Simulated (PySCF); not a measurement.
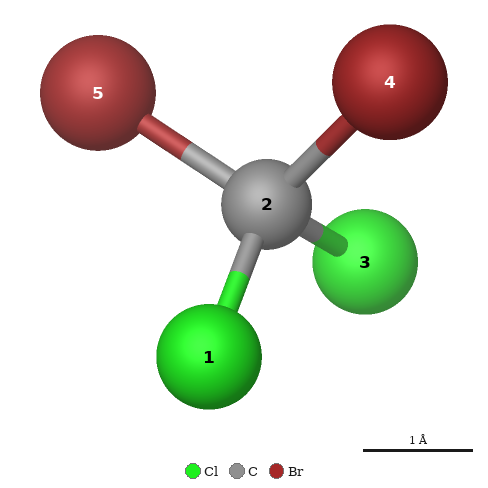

The computed structure is the end point of a PBE0-D3(BJ)/def2-SVP optimisation. No frequency run is at hand to confirm it as a minimum.

Which atoms are bonded, and how long are the bonds?

| bond | length (Å) | order |
| --- | --- | --- |
| Cl1–C2 | 1.762 | single |
| C2–Cl3 | 1.763 | single |
| C2–Br4 | 1.943 | single |
| C2–Br5 | 1.943 | single |

Time and hardware: the PBE0-D3(BJ)/def2-SVP geometry optimisation behind this (5 atoms in its input) needed 26 s on one thread of Arm Neoverse V1, with a peak memory of 0.49 GiB. The host was shared with other jobs, which can slow a run.
